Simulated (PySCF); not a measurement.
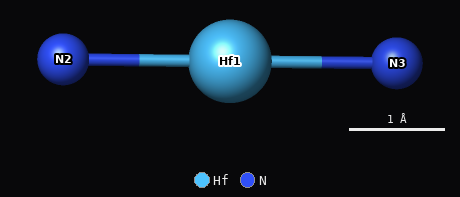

The input geometry (ball-and-stick view, seen on its broad side; atoms are numbered from 1 in the order of the input). Sticks mark near contacts.

# HfN2: frequency calculation

HfN2, computed with RKS-based PBE0, Hf def2-TZVP with ECP60, N def2-TZVP; non-relativistic Hamiltonian with a scalar-relativistic core potential; density fitting (PySCF 2.14.0).

## The input
```python
from pyscf import gto, scf, dft
mol = gto.M(atom='''
Hf     0.000000     0.000000     0.000000
N     -0.000000    -0.000000     1.768868
N      0.000000     0.000000    -1.768868''',
    basis={'Hf': 'def2-TZVP', 'N': 'def2-TZVP'},
    ecp={'Hf': 'def2-TZVP'},
    charge=0, spin=0)
mf = dft.RKS(mol, xc='PBE0')
mf.grids.atom_grid = (75, 302)
aux = {'Hf': 'def2-universal-JKFIT', 'N': 'def2-universal-JKFIT'}
mf = mf.density_fit(auxbasis=aux)
mf.conv_tol = 1e-09
mf.diis_space = 10
mf.max_cycle = 60
mf.verbose = 4
mf.kernel()
```

The script is an equivalent of the set-up of the self-consistent field. The run itself was carried out by a driver, which started from the orbitals of the step before it where there was one and computed the further properties.

Run on 2 threads of Arm Neoverse V2, 24 GiB of memory available, shared host.

Command:
```bash
OMP_NUM_THREADS=2 python axn.py task.json out
```

## Log
```
init E= -157.17619446269
  HOMO = -0.243155470297235  LUMO = -0.132202373800149  gap/eV = 3.01919
cycle= 1 E= -157.176194461882  delta_E= 8.07e-10  |g|= 6.1e-05  |ddm|= 3.38e-05
  HOMO = -0.243155691823493  LUMO = -0.132202233835047  gap/eV = 3.01920
cycle= 2 E= -157.176194441435  delta_E= 2.04e-08  |g|= 0.000307  |ddm|= 0.00017
  HOMO = -0.243155600042762  LUMO = -0.132202278425538  gap/eV = 3.01919
cycle= 3 E= -157.176194462723  delta_E= -2.13e-08  |g|= 1.61e-06  |ddm|= 0.000142
  HOMO = -0.243155522408299  LUMO = -0.132202319370844  gap/eV = 3.01919
cycle= 4 E= -157.176194462723  delta_E= -4.55e-13  |g|= 4.42e-08  |ddm|= 9.44e-07
  HOMO = -0.243155538277394  LUMO = -0.132202326886066  gap/eV = 3.01919
Extra cycle  E= -157.176194462723  delta_E= 2.27e-13  |g|= 5.31e-08  |ddm|= 8.83e-08
converged SCF energy = -157.176194462723
```

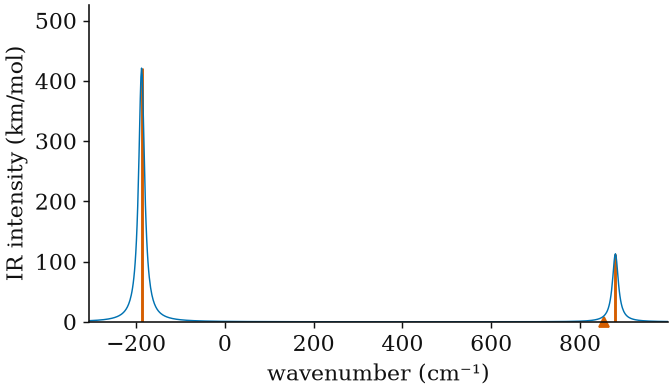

Harmonic infrared spectrum, unscaled: sticks (degenerate modes added up, dark ones marked on the axis) with a Lorentzian envelope of 16 cm⁻¹ full width, scaled to the tallest stick; imaginary modes are drawn at negative wavenumbers. 4 modes from 188i to 880 cm⁻¹, 2 imaginary beyond 8i (188i, 188i cm⁻¹): not a minimum. The strongest line is at 188i cm⁻¹ (421 km/mol). All modes, in cm⁻¹ (km/mol): 188i (211), 188i (211), 853 (0.0), 880 (113).

## Summary

- outcome: converged
- total energy: −157.176194 hartree
- HOMO: −6.62 eV
- LUMO: −3.60 eV
- zero-point energy: 0.003948 hartree
- dipole moment: 0.00 D
- wavenumbers, lowest and highest: 188i and 880 cm⁻¹
- wall time: 16 s (CPU time 30 s)
- peak memory: 0.92 GiB
